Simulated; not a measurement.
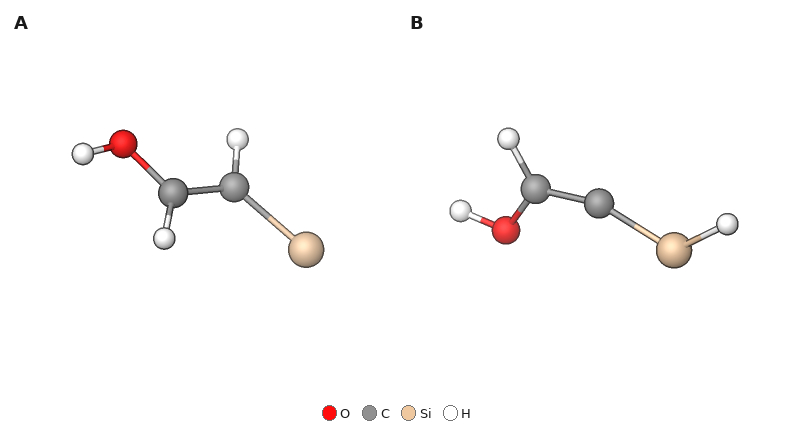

2 stationary structures of one formula. The species has charge +1 and is a spin singlet. Geometries: PBE0-D4/def2-TZVP. Electronic energies: RHF-CCSD(T) (frozen core)/def2-TZVPP, without zero-point energy. No frequency run is at hand to confirm each as a minimum. Each is one conformer, not always the lowest.

Which is lowest in energy, and by how much?

A is lowest (Cs); B lies 40.4 kcal/mol above it (Cs).

Give E(B) − E(A) in kcal/mol at these levels too: PBE0-D4/def2-TZVPP; r2SCAN-D4/def2-TZVPP; ωB97M-V/def2-TZVPP; B3LYP-D4/def2-TZVPP; PBE-D4/def2-TZVPP; PBE0-D4/def2-TZVP; RHF-CCSD(T) (frozen core)/def2-TZVPP.

| level | E(B) − E(A) (kcal/mol) |
| --- | --- |
| PBE0-D4/def2-TZVPP | +43.1 |
| r2SCAN-D4/def2-TZVPP | +37.6 |
| ωB97M-V/def2-TZVPP | +47.4 |
| B3LYP-D4/def2-TZVPP | +41.9 |
| PBE-D4/def2-TZVPP | +37.7 |
| PBE0-D4/def2-TZVP | +43.0 |
| RHF-CCSD(T) (frozen core)/def2-TZVPP | +40.4 |

Cost: 14 timed runs behind this (inputs of 7 atoms) needed 1.6 to 36 s of wall time each (median 3.8 s), on 2 threads of Arm Neoverse V1. The hosts were shared, and the program was a development build.
